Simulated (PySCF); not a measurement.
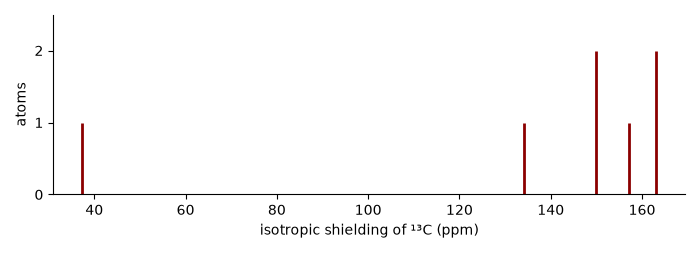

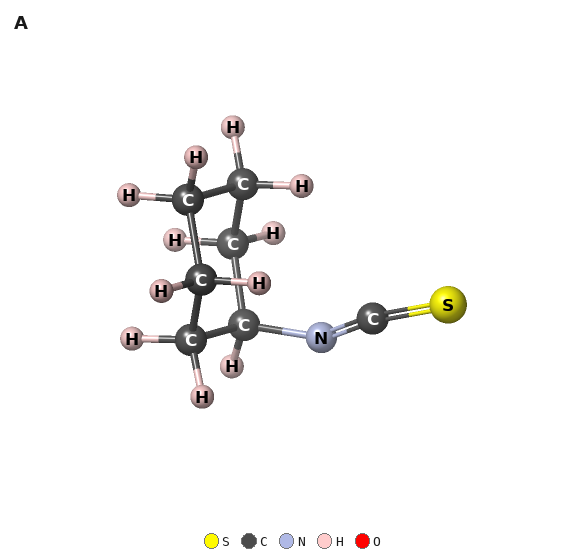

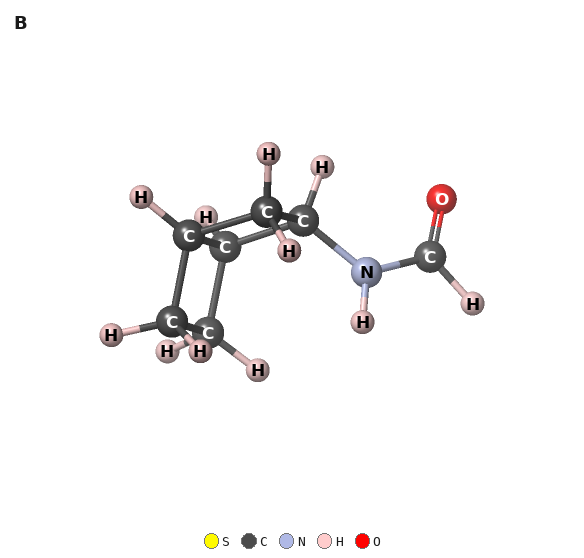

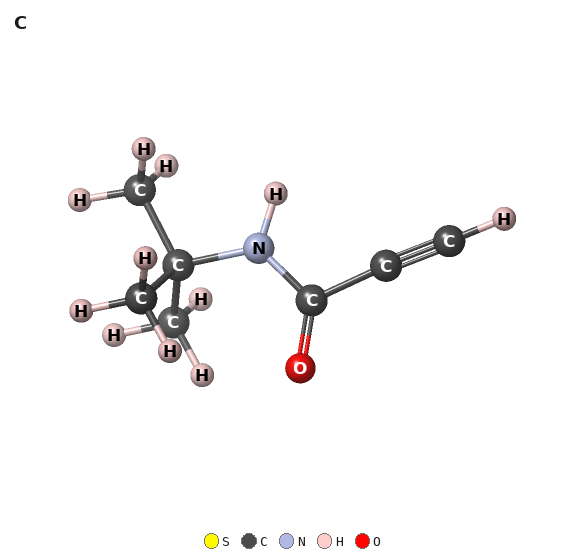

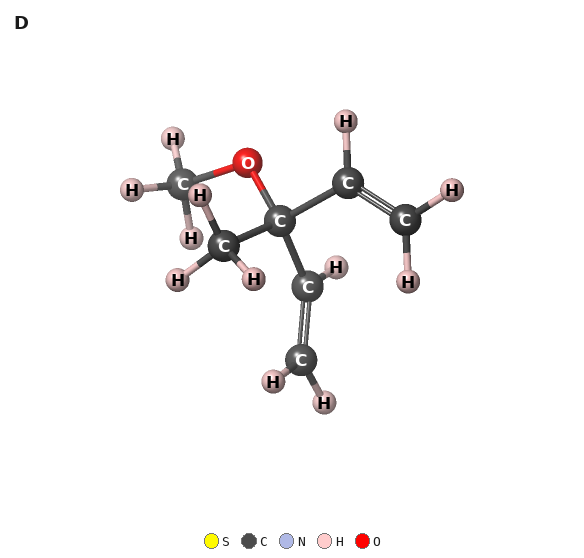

The sticks are computed shieldings of one of the molecules, for one fixed geometry (GFN2-xTB) with near-equal lines merged to their mean. Low shielding means a high chemical shift. Method: GIAO PBE0/pcSseg-1 NMR shielding, non-relativistic, gas phase (PySCF 2.14.0).

### Match the spectrum to a structure.

A, `S=C=NC1CCCCC1`. Its 7 C atoms give lines at 37.3, 134.1, 149.8 (2 atoms), 157.2, 163.2 (2 atoms) ppm.

Timing: 4 timed runs behind this (PBE0/pcSseg-1 NMR shielding; inputs of 20 atoms) needed 32 to 46 s of wall time each, on one thread (processor not recorded).
